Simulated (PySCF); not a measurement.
**NMR shielding calculation, with input and output: C$_{5}$H$_{4}$O$_{3}$**

The run: NMR shielding calculation of C$_{5}$H$_{4}$O$_{3}$, SMILES O=C(O)c1ccco1. Method and program: GIAO WP04/pcSseg-2 NMR shielding, non-relativistic, IEF-PCM chloroform (PySCF 2.14.0).

The geometry comes from this level: PBE0-D3(BJ)/def2-TZVP. Figures and captions count atoms from 1; the log counts them from 0 in places.

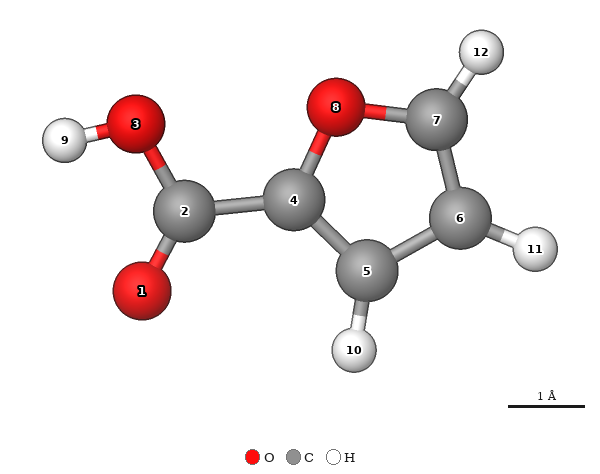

Figure 1. The input geometry (ball-and-stick view, seen at an oblique angle; atoms are numbered from 1 in the order of the input). Bond lengths as drawn: C–C 1.36 to 1.46 Å, C–H 1.08 Å, C–O 1.20 to 1.36 Å and H–O 0.97 Å.

**Input file**
```
{"job": {"kind": "nmr", "xc": "WP04", "basis": "pcSseg-2", "pop": false, "solvent": "chloroform"}, "charge": 0, "multiplicity": 1}
O      2.212249     1.026160    -1.001891
C      1.637732     0.031252    -0.639283
O      2.184225    -1.193181    -0.672908
C      0.278037     0.036192    -0.116601
C     -0.574539     1.078598     0.084540
C     -1.762968     0.518953     0.616058
C     -1.539266    -0.819594     0.695595
O     -0.309406    -1.127543     0.257053
H      3.073627    -1.078001    -1.034432
H     -0.356863     2.112298    -0.129206
H     -2.664051     1.036301     0.902644
H     -2.142872    -1.647338     1.030435
```

The first line tells a small driver script what to run in PySCF; the rest is the geometry in Å.

Run as:
```bash
OMP_NUM_THREADS=1 python <driver script> task.json out
```

**What the program printed**
```
coarse grid: 11168 points
cycle   1  E = -427.3289814637  dE =  1.730e+00  |g| = 1.461e+00  |ddm| = 2.744e+00
cycle   2  E = -426.4388230500  dE =  8.902e-01  |g| = 2.572e+00  |ddm| = 3.118e+00
cycle   3  E = -427.6385320616  dE = -1.200e+00  |g| = 4.843e-01  |ddm| = 2.567e+00
cycle   4  E = -427.6786296680  dE = -4.010e-02  |g| = 1.925e-01  |ddm| = 3.585e-01
cycle   5  E = -427.6842509166  dE = -5.621e-03  |g| = 5.632e-02  |ddm| = 1.293e-01
cycle   6  E = -427.6848746248  dE = -6.237e-04  |g| = 1.754e-02  |ddm| = 5.863e-02
cycle   7  E = -427.6849233037  dE = -4.868e-05  |g| = 7.251e-03  |ddm| = 1.190e-02
cycle   8  E = -427.6849341711  dE = -1.087e-05  |g| = 1.410e-03  |ddm| = 4.492e-03
cycle   9  E = -427.6849344988  dE = -3.277e-07  |g| = 6.705e-04  |ddm| = 1.270e-03
final grid: 111152 points
cycle  10  E = -427.6814289715  dE = -1.596e-04  |g| = 8.249e-03  |ddm| = 6.746e-02
cycle  11  E = -427.6813999788  dE =  2.899e-05  |g| = 1.455e-02  |ddm| = 1.422e-02
cycle  12  E = -427.6814421470  dE = -4.217e-05  |g| = 2.563e-03  |ddm| = 9.434e-03
cycle  13  E = -427.6814433651  dE = -1.218e-06  |g| = 6.116e-04  |ddm| = 2.339e-03
cycle  14  E = -427.6814434075  dE = -4.241e-08  |g| = 4.115e-04  |ddm| = 4.704e-04
cycle  15  E = -427.6814434373  dE = -2.979e-08  |g| = 9.380e-05  |ddm| = 2.359e-04
cycle  16  E = -427.6814434388  dE = -1.488e-09  |g| = 3.455e-05  |ddm| = 7.344e-05
cycle  17  E = -427.6814434390  dE = -2.317e-10  |g| = 7.241e-06  |ddm| = 2.128e-05
```

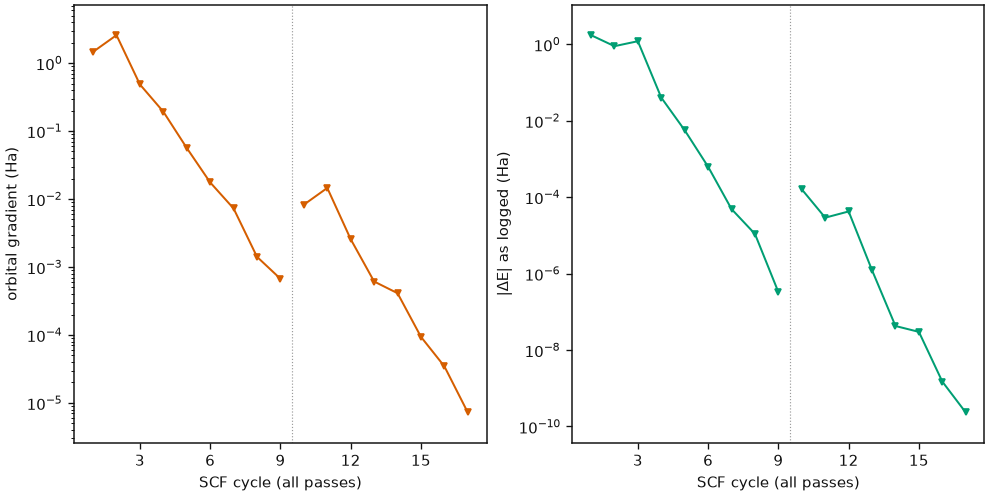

Figure 2. Convergence of the self-consistent field: orbital gradient and size of the energy change against the SCF cycle. The dotted line marks the change from a coarse to the final integration grid. The first 9 cycles use a coarse grid, the final grid takes over at cycle 10, and the field converges after 17 cycles in all.

```
converged SCF energy = -427.6814434390

GIAO shielding tensors (ppm)
atom      isotropic    diamagn.    paramagn.     s11        s22        s33       span
  0 O      -41.397     396.986    -438.383   -221.624   -176.393    273.827    495.451
  1 C        5.144     251.415    -246.271    -87.910     42.230     61.111    149.021
  2 O      125.037     387.815    -262.778    -21.957    159.448    237.621    259.579
  3 C       18.938     255.260    -236.322    -48.259     23.276     81.796    130.055
  4 C       39.682     256.752    -217.070    -51.976     18.788    152.234    204.210
  5 C       51.376     256.316    -204.940    -34.429     40.862    147.695    182.124
  6 C       15.352     254.109    -238.756    -70.020     22.986     93.091    163.112
  7 O       23.576     392.572    -368.995   -115.427    -44.794    230.950    346.377
  8 H       25.022      28.869      -3.847     20.938     21.497     32.631     11.693
  9 H       24.177      32.013      -7.836     22.112     23.396     27.022      4.910
 10 H       25.056      29.470      -4.414     23.120     25.577     26.471      3.350
 11 H       24.127      29.587      -5.460     21.247     25.066     26.069      4.823
```

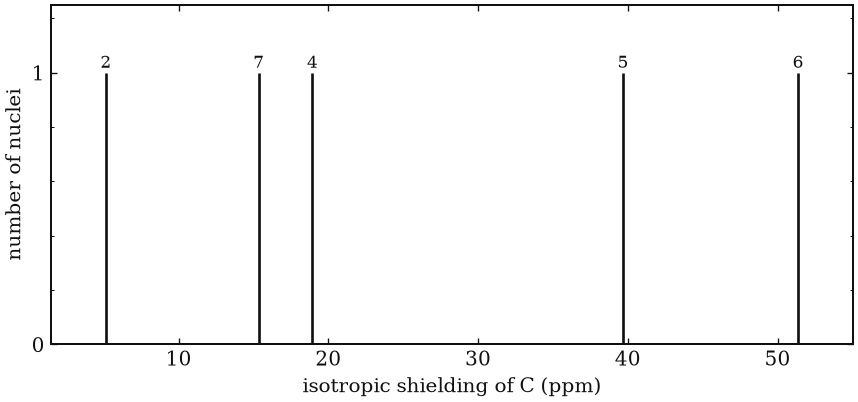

Figure 3. Isotropic shieldings of the carbon nuclei in this fixed geometry, labelled by atom number; shielding grows to the right, so chemical shift grows to the left. The least shielded is C2 (5.1 ppm), the most shielded C6 (51.4 ppm).

**Key numbers**

- outcome: converged
- total energy: −427.681443 hartree
- HOMO: −8.33 eV
- LUMO: −3.60 eV
- dipole moment: 2.88 D
- isotropic shielding, O: −41.4 to 125.0 ppm
- isotropic shielding, C: 5.1 to 51.4 ppm
- isotropic shielding, H: 24.1 to 25.1 ppm
- hardware: 1 CPU thread, shared host
- wall time: 29 s
- peak memory: 1.5 GiB

Hardware used: one thread of AMD EPYC 9R45. The machine was shared with other jobs.
